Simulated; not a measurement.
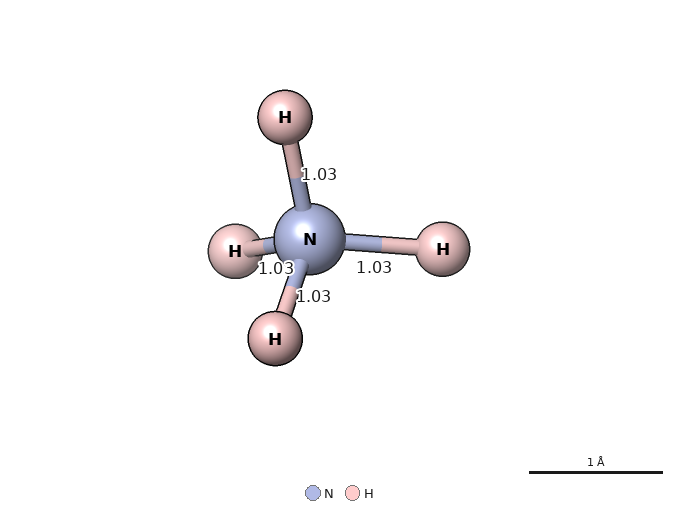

The species has charge +1 and is a spin singlet. Geometry: a fixed input geometry, not necessarily a minimum. Basis: def2-TZVP. Computed at fixed atoms with the program. R, U and RO name restricted, unrestricted and restricted open-shell orbitals; core potentials come with def2 and Stuttgart sets past Kr, some runs use density fitting (about 1 meV), and each entry rests on the lowest determinant that the runs found.

```xyz
5
charge 1, multiplicity 1
N    -0.0009    0.0000    0.0005
H     0.5942    0.5949    0.5954
H     0.5952   -0.5939   -0.5941
H    -0.5939    0.5949   -0.5952
H    -0.5942   -0.5953    0.5949
```

Give total energies (hartree) and correlation energies for R-MP2 (1 frozen); RHF.

| method | energy (Eh) | correlation (mEh) |
| --- | --- | --- |
| RHF | -56.5621 | – |
| R-MP2 (1 frozen) | -56.7816 | -219.5 |
